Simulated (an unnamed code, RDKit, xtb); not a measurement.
# C4H8N2SSi: which of the isomers drawn lies lowest?

A sample of isomers of C4H8N2SSi is drawn. Aim: find which of them has the lowest free energy at 298.15 K, then its properties. The sample is small against all isomers, and the most stable one of this formula need not be in it.

Plan: many cheap relaxations first (GFN2-xTB), then density-functional screening, relaxation at PBE0-D3(BJ)/def2-SVP, vibrations (at GFN2-xTB) and a final energy. The numbers are computed, not measured.

## 1. Candidates

Isomers were taken from a list of plausible structures; this is a sample, not all of them. That gives 14 candidates.

| label | SMILES | spin |
| --- | --- | --- |
| c065 | [SiH3]CSc1ncc[nH]1 | singlet |
| c120 | Cc1nsnc1C[SiH3] | singlet |
| c183 | CSc1cncn1[SiH3] | singlet |
| c263 | C[SiH2]Cc1ncns1 | singlet |
| c409 | [SiH3]NCc1cncs1 | singlet |
| c452 | C[SiH2]Cc1ncsn1 | singlet |
| c478 | Cn1ccnc1S[SiH3] | singlet |
| c483 | [SiH3]CSc1cn[nH]c1 | singlet |
| c498 | Cn1cc(S[SiH3])cn1 | singlet |
| c620 | N#C[Si@]1(N)CCCS1 | singlet |
| c779 | C[Si@]1(N)C=CC(=S)N1 | singlet |
| c799 | C=CC[Si@](N)(S)C#N | singlet |
| c835 | Cn1nccc1S[SiH3] | singlet |
| c903 | CS[SiH2]n1ccnc1 | singlet |

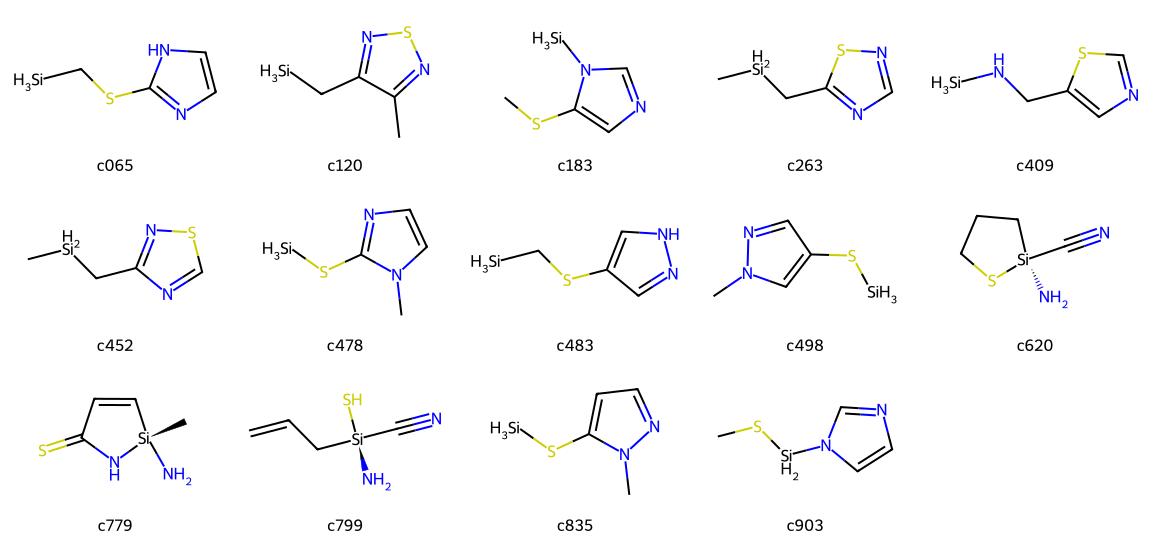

Structural formulas of the candidates.

Candidates are built by distance geometry, with a force field where one applies, in up to four conformers (letters a to d).

## 2. Cheap relaxation of all starts

All 27 starts are relaxed the same way. One of them, c478a (taken from a list of plausible isomers, embedded by distance geometry and MMFF94), in full:

start.xyz reads:

```xyz
16
c478a
C     -2.825879     1.081848    -1.028851
C     -0.695967     2.363503    -1.300842
C      0.600662     2.001602    -1.324580
C     -0.494152     0.198855    -1.013310
N     -1.410778     1.226092    -1.114434
N      0.750458     0.664919    -1.139258
S     -0.919072    -1.435533    -0.683971
Si     0.897278    -2.578037    -0.654339
H     -3.259506     2.116269    -1.125642
H     -3.114692     0.724288    -0.046772
H     -3.217206     0.459725    -1.819003
H     -1.193721     3.307499    -1.453614
H      1.496007     2.666059    -1.423704
H      1.743297    -2.094839     0.446760
H      1.584511    -2.442830    -2.019184
H      0.586158    -3.954344    -0.466500
```

Command:

```console
$ xtb start.xyz --gfn 2 --opt
```

Standard output, cut to the lines that bear on the results:

```text
* xtb version 6.7.1
[...]
          :  # basis functions                  52          :
[...]
          :  # electrons                        44          :
[...]
          :  Hamiltonian                  GFN2-xTB          :
[...]
          :  net charge                          0          :
          :  unpaired electrons                  0          :
[...]
   *** convergence criteria satisfied after 14 iterations ***
[...]
   *** GEOMETRY OPTIMIZATION CONVERGED AFTER 14 ITERATIONS ***
[...]
   *** convergence criteria satisfied after 3 iterations ***
[...]
         ::                     SUMMARY                     ::
         :::::::::::::::::::::::::::::::::::::::::::::::::::::
         :: total energy             -23.516174847576 Eh    ::
         :: gradient norm              0.000662945579 Eh/a0 ::
         :: HOMO-LUMO gap              4.014162815471 eV    ::
         ::.................................................::
         :: SCC energy               -23.805515620455 Eh    ::
         :: -> isotropic ES            0.030044760051 Eh    ::
         :: -> anisotropic ES          0.001576714821 Eh    ::
         :: -> anisotropic XC          0.004725814963 Eh    ::
         :: -> dispersion             -0.014840617309 Eh    ::
         :: repulsion energy           0.289340772879 Eh    ::
         :: add. restraining           0.000000000000 Eh    ::
         :: total charge              -0.000000000000 e     ::
         :::::::::::::::::::::::::::::::::::::::::::::::::::::
[...]
        22        2.0000           -0.3574850              -9.7277 (HOMO)
        23                         -0.2099672              -5.7135 (LUMO)
[...]
     #   Z          covCN         q      C6AA      α(0)
     1   6          3.689    -0.044    21.551     6.644
     2   6          3.058    -0.027    28.612     8.772
     3   6          3.120     0.016    27.475     8.585
     4   6          3.288     0.166    23.051     7.712
     5   7          2.859    -0.030    21.815     6.937
     6   7          2.302    -0.276    27.402     7.771
     7  16          1.935    -0.373   157.427    21.118
     8  14          4.020     0.486    97.032    18.836
     9   1          0.925     0.065     2.145     2.290
    10   1          0.924     0.067     2.122     2.278
    11   1          0.924     0.066     2.125     2.280
    12   1          0.927     0.037     2.487     2.466
    13   1          0.926     0.039     2.463     2.454
    14   1          0.922    -0.055     4.223     3.214
[...]
molecular dipole:
                 x           y           z       tot (Debye)
 q only:       -0.045       0.590      -0.079
   full:       -0.290       1.225      -0.159       3.225
molecular quadrupole (traceless):
[...]
          | TOTAL ENERGY              -23.516174847576 Eh   |
          | GRADIENT NORM               0.000662945579 Eh/α |
          | HOMO-LUMO GAP               4.014162815471 eV   |
           -------------------------------------------------
[...]
```

Hardware: 4 threads of Arm Neoverse V1, shared host.

## 3. Distinct minima at GFN2-xTB

27 of the 27 relaxations converged. 27 distinct structures remain, the lowest 22 here:

| label | start | SMILES after | spin | energy (kcal/mol) |
| --- | --- | --- | --- | --- |
| c478a | drawn | Cn1ccnc1S[SiH3] | singlet | 0.0 |
| c903b | drawn | CS[SiH2]n1ccnc1 | singlet | 2.4 |
| c903a | drawn | CS[SiH2]n1ccnc1 | singlet | 2.5 |
| c183a | drawn | CSc1cncn1[SiH3] | singlet | 12.5 |
| c835a | drawn | Cn1nccc1S[SiH3] | singlet | 18.1 |
| c498a | drawn | Cn1cc(S[SiH3])cn1 | singlet | 20.1 |
| c409c | drawn | [SiH3]NCc1cncs1 | singlet | 25.4 |
| c409b | drawn | [SiH3]NCc1cncs1 | singlet | 25.5 |
| c409a | drawn | [SiH3]NCc1cncs1 | singlet | 26.9 |
| c409d | drawn | [SiH3]NCc1cncs1 | singlet | 27.1 |
| c120a | drawn | Cc1nsnc1C[SiH3] | singlet | 29.9 |
| c779a | drawn | C[Si@]1(N)C=CC(=S)N1 | singlet | 30.8 |
| c263a | drawn | C[SiH2]Cc1ncns1 | singlet | 34.7 |
| c263b | drawn | C[SiH2]Cc1ncns1 | singlet | 34.8 |
| c263c | drawn | C[SiH2]Cc1ncns1 | singlet | 34.9 |
| c065a | drawn | [SiH3]CSc1ncc[nH]1 | singlet | 35.0 |
| c452b | drawn | C[SiH2]Cc1ncsn1 | singlet | 35.7 |
| c452a | drawn | C[SiH2]Cc1ncsn1 | singlet | 35.7 |
| c620a | drawn | N#C[Si@]1(N)CCCS1 | singlet | 44.0 |
| c620b | drawn | N#C[Si@]1(N)CCCS1 | singlet | 44.3 |
| c483b | drawn | [SiH3]CSc1cn[nH]c1 | singlet | 51.7 |
| c483c | drawn | [SiH3]CSc1cn[nH]c1 | singlet | 52.3 |

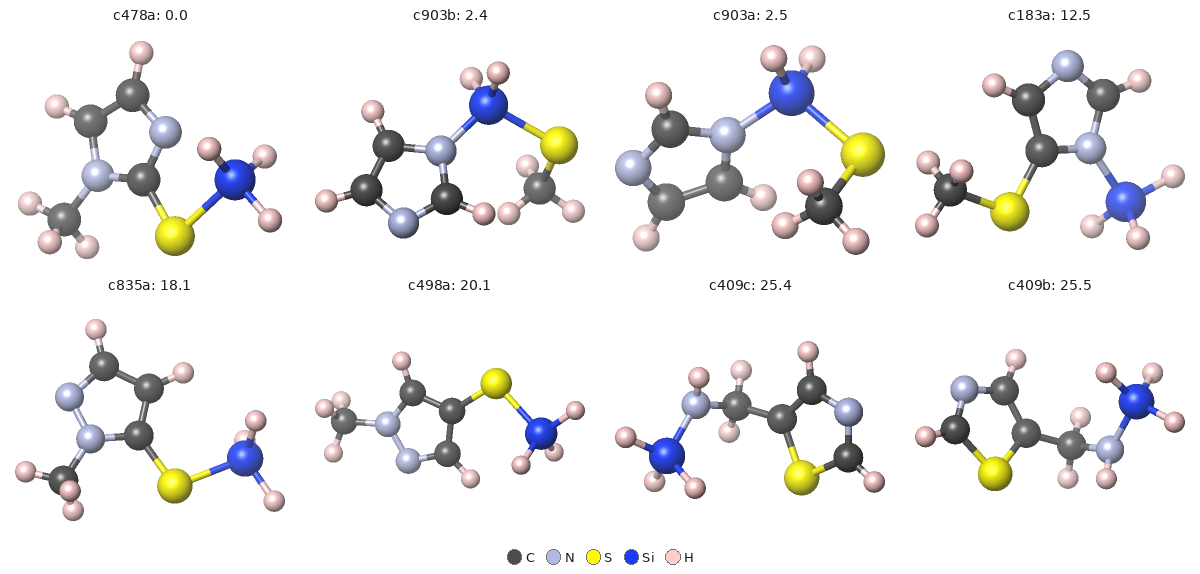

The 8 lowest minima that did not fall apart, with their GFN2-xTB energies in kcal/mol.

## 4. Second filter: single points

A choice of the minima (the low ones first, few conformers of a pattern, up to a cap) and the lowest that fell apart get a single point at r2SCAN-D4/def2-SVP on the tight-binding geometry, and one at HF/STO-3G for comparison. The lowest singlets are also tried as triplets at the same geometry (label ending in t). Within 30 kcal/mol but not screened, among others: c409a, c409d. The first, c478a:

input.yaml reads:

```yaml
crystal:
  periodic: [false, false, false]
  atoms:
    - {symbol: C, position_ang: [-2.871686, 1.152958, -1.018571]}
    - {symbol: C, position_ang: [-0.561615, 2.137229, -1.284824]}
    - {symbol: C, position_ang: [0.690599, 1.604151, -1.274299]}
    - {symbol: C, position_ang: [-0.680960, -0.009097, -0.969200]}
    - {symbol: N, position_ang: [-1.440385, 1.096686, -1.088212]}
    - {symbol: N, position_ang: [0.603093, 0.259349, -1.075306]}
    - {symbol: S, position_ang: [-1.158918, -1.629054, -0.709120]}
    - {symbol: Si, position_ang: [0.992301, -2.091203, -0.748235]}
    - {symbol: H, position_ang: [-3.197559, 2.183942, -1.138757]}
    - {symbol: H, position_ang: [-3.214997, 0.770389, -0.055223]}
    - {symbol: H, position_ang: [-3.310399, 0.536359, -1.805758]}
    - {symbol: H, position_ang: [-0.902196, 3.144017, -1.411305]}
    - {symbol: H, position_ang: [1.638687, 2.087268, -1.394715]}
    - {symbol: H, position_ang: [1.593496, -1.509892, 0.435503]}
    - {symbol: H, position_ang: [1.469601, -1.886471, -2.101294]}
    - {symbol: H, position_ang: [0.878338, -3.541555, -0.527928]}
basis:
  gaussian: {orbitals: def2-SVP}
hamiltonian: {xc: {name: r2SCAN}, dispersion: d4}
scf: {lower_state_search: "off"}
```

Command:

```console
$ dft run input.yaml --threads 4 --pin off --max-ram 7830MiB --events-out events.jsonl --progress --plain --runs-dir runs
```

Standard output, cut to the lines that bear on the results:

```text
Warning: RAYON_NUM_THREADS=4 ignored (pool sized by the plan → 4); use --threads N
Functional definition: r2SCAN
  name "r2SCAN"
[...]
1841 factors; their error is unknown
[...]
mean field -25954.60736794 eV, -953.8142281071 hartree, gradient 7.0e-6 eV, S^2 0.000000; 0 other end points of the search recorded, 0 dependent functions left out
reference -25954.60737989 eV, -953.8142285463 hartree; 38, 38 occupied and 122, 122 virtual orbitals, 1841 factors
Total energy: -25954.74249157 eV, -953.8191938089 hartree
Checks for a lower state left out: stability, starts, cluster_reference, orbital_swaps, neighbouring_geometries, increment
```

Wall time 3.3 s (4 threads of Arm Neoverse V1, shared host); peak memory 0.23 GiB.

Relative energies in kcal/mol, each column from its lowest structure that stays in one piece:

| label | SMILES | spin | GFN2-xTB | HF/STO-3G | r2SCAN-D4/def2-SVP |
| --- | --- | --- | --- | --- | --- |
| c903a | CS[SiH2]n1ccnc1 | singlet | 2.5 | 0.0 | 0.0 |
| c903b | CS[SiH2]n1ccnc1 | singlet | 2.4 | 0.4 | 0.6 |
| c478a | Cn1ccnc1S[SiH3] | singlet | 0.0 | 26.1 | 19.7 |
| c183a | CSc1cncn1[SiH3] | singlet | 12.5 | 11.8 | 23.3 |
| c409b | [SiH3]NCc1cncs1 | singlet | 25.5 | 31.4 | 28.0 |
| c409c | [SiH3]NCc1cncs1 | singlet | 25.4 | 32.2 | 28.4 |
| c835a | Cn1nccc1S[SiH3] | singlet | 18.1 | 26.2 | 28.8 |
| c498a | Cn1cc(S[SiH3])cn1 | singlet | 20.1 | 29.1 | 30.5 |
| c120a | Cc1nsnc1C[SiH3] | singlet | 29.9 | 25.4 | 32.1 |
| c903at | CS[SiH2]n1ccnc1 | triplet | – | – | 98.5 |
| c478at | Cn1ccnc1S[SiH3] | triplet | – | – | 119.0 |

Measured from c903a, GFN2-xTB misplaces c478a by 22 kcal/mol against r2SCAN-D4/def2-SVP, so minima dropped on its energies alone could hide the lowest isomer.

## 5. Relaxing the best candidates

3 candidates are relaxed at PBE0-D3(BJ)/def2-SVP (chosen among the lowest in one piece, one conformer a pattern). The first, c903a:

input.yaml reads:

```yaml
crystal:
  periodic: [false, false, false]
  atoms:
    - symbol: C
      position_ang: [-0.549232, -1.842265, -1.067120]
    - symbol: C
      position_ang: [-2.383849, 1.210129, -0.191671]
    - symbol: C
      position_ang: [-3.416537, 1.192077, 0.690464]
    - symbol: C
      position_ang: [-1.659125, 0.854546, 1.825445]
    - symbol: "N"
      position_ang: [-1.233905, 0.990053, 0.533677]
    - symbol: N
      position_ang: [-2.941833, 0.966598, 1.950301]
    - symbol: S
      position_ang: [0.392909, -0.441516, -1.761329]
    - symbol: Si
      position_ang: [0.398327, 0.892799, -0.090385]
    - symbol: H
      position_ang: [-0.661087, -2.565908, -1.866831]
    - symbol: H
      position_ang: [-1.524859, -1.500810, -0.736342]
    - symbol: H
      position_ang: [0.002604, -2.282674, -0.243183]
    - symbol: H
      position_ang: [0.815846, 2.178673, -0.616081]
    - symbol: H
      position_ang: [1.178572, 0.356841, 1.017480]
    - symbol: H
      position_ang: [-2.352139, 1.354215, -1.252289]
    - symbol: H
      position_ang: [-4.464928, 1.322403, 0.512848]
    - symbol: H
      position_ang: [-0.976810, 0.671768, 2.630644]
basis:
  gaussian: {orbitals: def2-SVP}
hamiltonian: {xc: pbe0, dispersion: d3bj}
scf: {lower_state_search: off}
relax: {f_tol: 0.006}
```

Command:

```console
$ dft run input.yaml --threads 4 --pin off --max-ram 7830MiB --events-out events.jsonl --progress --plain --runs-dir runs
```

Standard output, cut to the lines that bear on the results:

```text
Warning: RAYON_NUM_THREADS=4 ignored (pool sized by the plan → 4); use --threads N
[...]
Functional definition: PBE0
  name "PBE0"
[...]
1773 factors; integrals over basis functions are off by at most 3.9e-4 eV
[...]
mean field -25945.61056594 eV, -953.4836017319 hartree, gradient 1.9e-6 eV, S^2 0.000000; 0 other end points of the search recorded, 0 dependent functions left out
[...]
reference -25945.61059698 eV, -953.4836028724 hartree; 38, 38 occupied and 122, 122 virtual orbitals, 1773 factors
relax step   1: F+E_penalty+E_count = -25946.04557347 eV  Δ(F+E_penalty+E_count) = +0.000e0 eV  max|allowed force component| = 8.386e-1 eV/Å  Δτ_max = 0.0000 Å  (17 SCF iters, accepted)
[...]
relax step   3: F+E_penalty+E_count = -25946.14596044 eV  Δ(F+E_penalty+E_count) = -9.393e-3 eV  max|allowed force component| = 1.159e-1 eV/Å  Δτ_max = 0.0764 Å  (22 SCF iters, accepted)
[...]
Atom 7 at     0.359971     0.854200    -0.131307 Å, force     0.002987     0.002805    -0.002896 eV/Å
Atom 8 at    -0.573383    -2.634943    -1.868450 Å, force    -0.000815     0.000049     0.000585 eV/Å
Atom 9 at    -1.446626    -1.644350    -0.661885 Å, force    -0.000120    -0.000489    -0.000426 eV/Å
Atom 10 at     0.174064    -2.329654    -0.274403 Å, force     0.000166    -0.000282    -0.000054 eV/Å
Atom 11 at     0.879031     2.159225    -0.618615 Å, force    -0.000706    -0.000679    -0.000009 eV/Å
Atom 12 at     1.143008     0.338581     1.025847 Å, force    -0.000320    -0.000310    -0.000593 eV/Å
Atom 13 at    -2.428770     1.479461    -1.262851 Å, force     0.000638     0.000138     0.000619 eV/Å
Atom 14 at    -4.520415     1.469485     0.552984 Å, force     0.000544     0.000110    -0.000627 eV/Å
Atom 15 at    -0.981316     0.580842     2.608295 Å, force    -0.000346     0.000295    -0.001061 eV/Å
Dipole moment:     0.397402    -0.226673    -0.277639 e Å
Checks for a lower state left out: stability, starts, cluster_reference, orbital_swaps, neighbouring_geometries, increment
```

Run time: 38 s. Hardware: 4 threads of Arm Neoverse V1, shared host; peak memory 0.46 GiB.

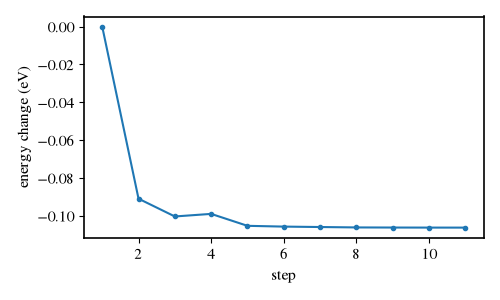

Energy along the run, all evaluated steps.

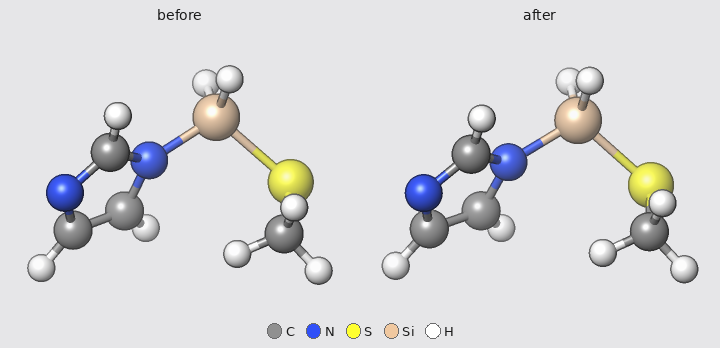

Before and after, at one scale.

After the run. Bond lengths: C2–C3 1.371 Å, C2–N5 1.384 Å, C4–N5 1.376 Å, C3–N6 1.370 Å, C4–N6 1.305 Å, C1–S7 1.825 Å, N5–Si8 1.777 Å, S7–Si8 2.122 Å, C1–H9 1.098 Å, C1–H10 1.099 Å, C1–H11 1.099 Å, Si8–H12 1.487 Å, Si8–H13 1.489 Å, C2–H14 1.088 Å, C3–H15 1.090 Å, C4–H16 1.091 Å. Some angles: C2–C3–N6 110.5°, C3–C2–N5 106.0°, C2–N5–C4 105.4°, C2–N5–Si8 127.3°, C4–N5–Si8 127.2°, N5–C4–N6 112.8°, C3–N6–C4 105.4°, C1–S7–Si8 99.5°, N5–Si8–S7 109.3°, C2–C3–H15 127.8°.

## 6. Ranking at PBE0-D3(BJ)/def2-SVP

| label | spin | r2SCAN-D4/def2-SVP (kcal/mol) | PBE0-D3(BJ)/def2-SVP, relaxed (kcal/mol) | time |
| --- | --- | --- | --- | --- |
| c903a | singlet | 0.0 | 0.0 | 38 s |
| c478a | singlet | 19.7 | 14.8 | 32 s |
| c183a | singlet | 23.3 | 24.0 | 25 s |

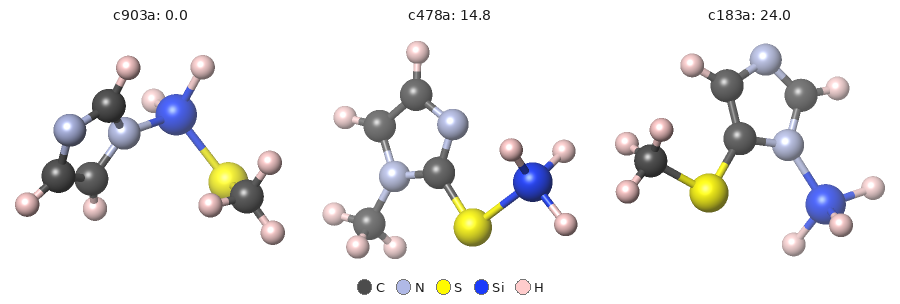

The relaxed structures, with energies at PBE0-D3(BJ)/def2-SVP in kcal/mol.

## 7. Are they minima? Harmonic frequencies

The lowest few in one piece go on as finalists. In this search the thermal terms come from GFN2-xTB at its own nearest minimum. The first, c903a:

start.xyz reads:

```xyz
16
c903a
C     -0.455767    -1.897172    -1.064118
C     -2.442203     1.302528    -0.189563
C     -3.460853     1.285486     0.727922
C     -1.691680     0.829832     1.818447
N     -1.288198     1.008755     0.515146
N     -2.976988     0.988812     1.975161
S      0.334081    -0.434159    -1.816981
Si     0.359971     0.854200    -0.131307
H     -0.573383    -2.634943    -1.868450
H     -1.446626    -1.644350    -0.661885
H      0.174064    -2.329654    -0.274403
H      0.879031     2.159225    -0.618615
H      1.143008     0.338581     1.025847
H     -2.428770     1.479461    -1.262851
H     -4.520415     1.469485     0.552984
H     -0.981316     0.580842     2.608295
```

Command:

```console
$ xtb start.xyz --gfn 2 --ohess tight
```

Standard output, cut to the lines that bear on the results:

```text
* xtb version 6.7.1
[...]
          :  # basis functions                  52          :
[...]
          :  # electrons                        44          :
[...]
          :  Hamiltonian                  GFN2-xTB          :
[...]
          :  net charge                          0          :
          :  unpaired electrons                  0          :
[...]
   *** convergence criteria satisfied after 14 iterations ***
[...]
   *** GEOMETRY OPTIMIZATION CONVERGED AFTER 22 ITERATIONS ***
[...]
   *** convergence criteria satisfied after 3 iterations ***
[...]
         ::                     SUMMARY                     ::
         :::::::::::::::::::::::::::::::::::::::::::::::::::::
         :: total energy             -23.512146383658 Eh    ::
         :: gradient norm              0.000136956277 Eh/a0 ::
         :: HOMO-LUMO gap              3.897634390142 eV    ::
         ::.................................................::
         :: SCC energy               -23.810007416390 Eh    ::
         :: -> isotropic ES            0.033758939412 Eh    ::
         :: -> anisotropic ES          0.004030339543 Eh    ::
         :: -> anisotropic XC          0.015622444247 Eh    ::
         :: -> dispersion             -0.014433801870 Eh    ::
         :: repulsion energy           0.297861032732 Eh    ::
         :: add. restraining           0.000000000000 Eh    ::
         :: total charge              -0.000000000000 e     ::
         :::::::::::::::::::::::::::::::::::::::::::::::::::::
[...]
        22        2.0000           -0.3799537             -10.3391 (HOMO)
        23                         -0.2367181              -6.4414 (LUMO)
[...]
molecular dipole:
                 x           y           z       tot (Debye)
 q only:        0.749      -0.127      -0.074
   full:        0.736      -0.188      -0.009       1.931
molecular quadrupole (traceless):
[...]
          | TOTAL ENERGY              -23.512146383665 Eh   |
          | TOTAL ENTHALPY            -23.386816199360 Eh   |
          | TOTAL FREE ENERGY         -23.433209202973 Eh   |
          | GRADIENT NORM               0.000137179214 Eh/α |
[...]
```

## 8. Zero-point energy and free-energy terms

As xtb prints them, at 298.15 K, with its own treatment of low modes:

| label | SMILES | spin | lowest mode (cm⁻¹) | zero-point (kcal/mol) | G − E (kcal/mol) |
| --- | --- | --- | --- | --- | --- |
| c903a | CS[SiH2]n1ccnc1 | singlet | 27 | 71.9 | 49.5 |
| c478a | Cn1ccnc1S[SiH3] | singlet | 88i | 71.1 | 50.0 |
| c183a | CSc1cncn1[SiH3] | singlet | 25 | 69.9 | 47.8 |

c478a keeps an imaginary mode, so the thermal terms were not taken at a true minimum.

(Continued in part 2 of 2.)
